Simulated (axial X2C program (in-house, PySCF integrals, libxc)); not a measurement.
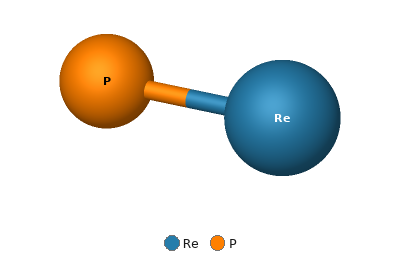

The molecule at the reference distance of 2.071 Å.

# Relativistic diatomic calculation, with input and output: ReP

- system: ReP, single determinant with M_S = 1 and |Λ| = 0.
- method: PBE0, spin-free X2C-1e, Re dyall-cv3z, P dyall-v3z (cores contracted) (axial X2C program (in-house, PySCF integrals, libxc))

### The input
```
{"zs": [75, 15], "q": 0, "bas": ["dyall-cv3z", "dyall-v3z"], "levels": ["PBE0", "HF", "B3LYP"], "cc": true, "r0": 2.21, "thr": -2.0, "nmax": 90, "npts": 10, "nst": 2, "ntry": 6}
```

The line is the task of a batch: nuclear charges, charge, bases, the levels to run, a first guess of the distance and further settings. This report covers PBE0 without spin-orbit coupling. The log is that of the reference distance 2.071 Å, started from orbitals converged before.

Launched within a batch (the task file carries these settings):
```bash
python <driver script> task.json out
```

### Log
```
spin-free X2C-1e  PBE0
basis functions 231  fitting functions 1184  grid points 5078
iter        total energy     max residual
   1     -17035.622689349     2.92e-05
   2     -17035.622689353     1.79e-05
converged
one-electron -23947.99857274  Coulomb 6984.63283147  exact exchange -88.49035755  xc functional -271.22403249  nuclear repulsion 287.45744195
```

### The points of the curve

| R (Å) | E (hartree) | dipole (D; origin at the first atom, positive when the second is positive) | highest filled (eV) | lowest empty (eV) |
| --- | --- | --- | --- | --- |
| 1.947 | −17035.615552 | −1.41 | −5.40 | −2.67 |
| 2.009 | −17035.621761 | −1.51 | −5.40 | −2.78 |
| 2.071 | −17035.622689 | −1.59 | −5.38 | −2.87 |
| 2.143 | −17035.619353 | −1.66 | −5.35 | −2.94 |
| 2.216 | −17035.613123 | −1.69 | −5.31 | −2.98 |

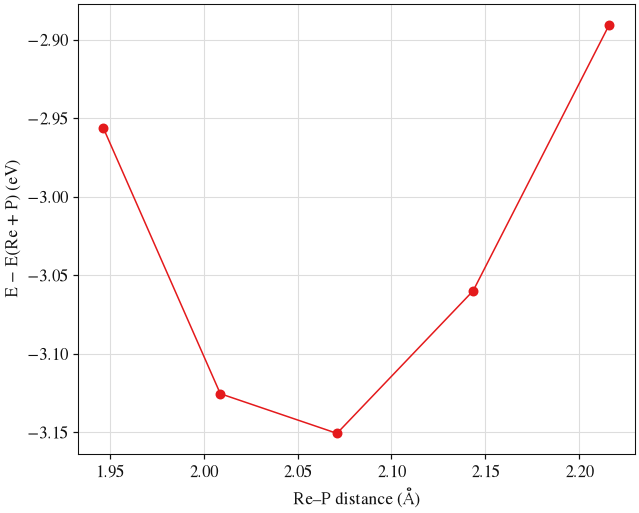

Energy at 5 bond lengths, for one set of occupations held fixed; the line joins the points. A polynomial of degree 3 through 5 points gives rₑ = 2.053 Å, ωₑ = 536.2 cm⁻¹ and Bₑ = 0.1505 cm⁻¹. The minimum lies 3.16 eV below Re + P, each computed as one determinant at the same level.

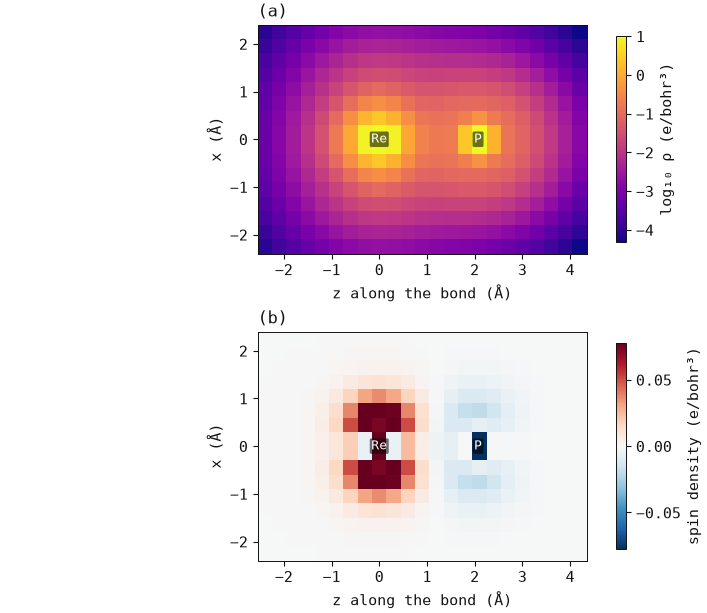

(a) electron density on a logarithmic scale; (b) spin density, in a plane that holds the axis, at 2.07 Å, on points 0.3 Å apart (one half computed, the other mirrored); the structure near the nuclei is finer than these points.

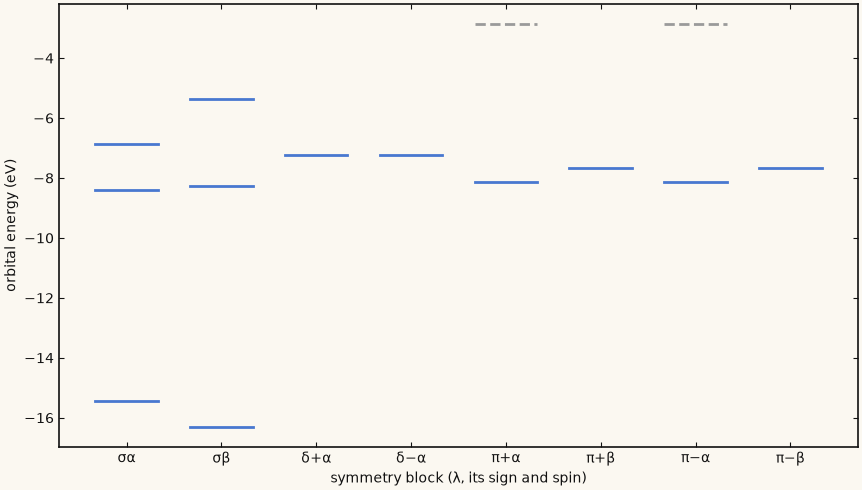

Orbital energies near the frontier at 2.07 Å, filled (solid) and empty (dashed); a label such as π−α means λ = −1 and α spin. The highest filled orbital (σβ; 53 % Re s, 35 % Re d) lies at −5.38 eV, the lowest empty one (π−α; 43 % P p, 28 % Re p) at −2.87 eV.

### Results in brief

- outcome: converged
- bond length rₑ: 2.053 Å
- ωₑ: 536.2 cm⁻¹
- energy at the minimum: −17035.62285 hartree
- depth below the fragments: 3.16 eV
- largest ⟨S²⟩ along the curve: 2.81
- hardware: 1 thread of Arm Neoverse V1, 24 GiB of memory available, shared host
- wall time: 10 s
- peak memory: 0.82 GiB

### Notes

⟨S²⟩ reaches 2.81 where a pure state of this multiplicity has 2.00, so the determinant is spin-contaminated. To bear in mind: 5 of the 10 points asked for were kept.
